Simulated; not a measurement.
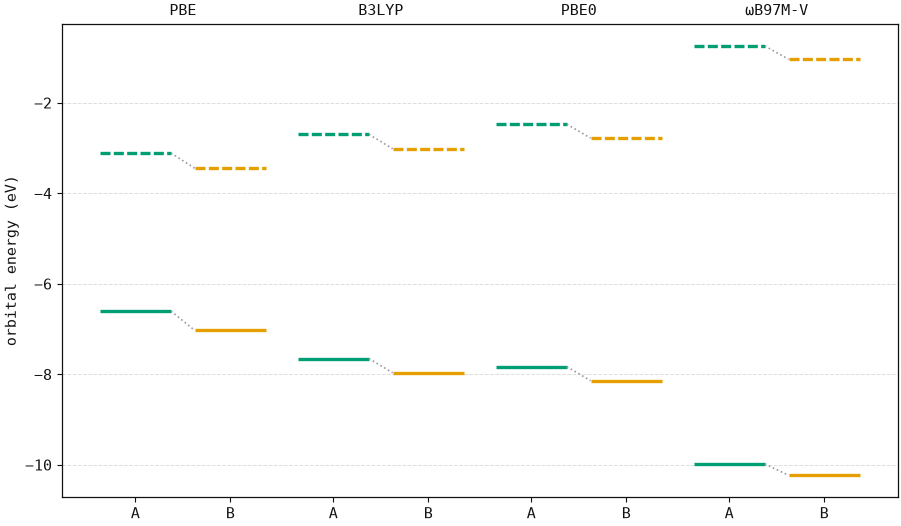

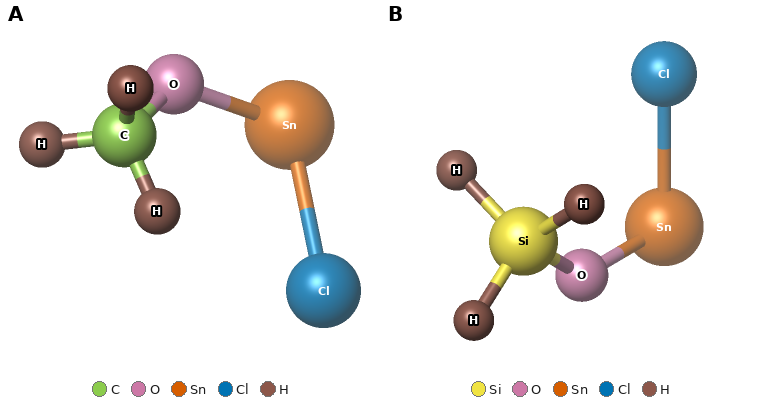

One change: A, CH₃ClOSn (SMILES C[O][Sn][Cl]), becomes B, SnSiH₃OCl (SMILES [SiH3][O][Sn][Cl]). CH₃ on O is replaced by SiH₃. HOMO (solid) and LUMO (dashed) computed in def2-TZVPP at PBE0-D4/def2-TZVP geometries, both minima by their frequencies, gas phase.

Q: What does the change do to HOMO and LUMO?

A: PBE: the HOMO falls by 0.43 eV, the LUMO falls by 0.34 eV, and the separation goes from 3.49 to 3.58 eV. B3LYP: the HOMO falls by 0.31 eV, the LUMO falls by 0.32 eV, and the separation goes from 4.96 to 4.95 eV. PBE0: the HOMO falls by 0.31 eV, the LUMO falls by 0.31 eV, and the separation goes from 5.36 to 5.36 eV. ωB97M-V: the HOMO falls by 0.25 eV, the LUMO falls by 0.30 eV, and the separation goes from 9.24 to 9.19 eV.

Q: Do the functionals agree on the effect?

A: They agree on the direction for both levels; the HOMO shift lies between −0.43 and −0.25 eV and the LUMO shift between −0.34 and −0.30 eV, while the separations themselves differ by up to 5.7 eV between functionals.

Known limits of this run: core potentials past krypton; spin-orbit coupling is left out, and with Sn it can shift these values; one conformer of each flexible molecule.
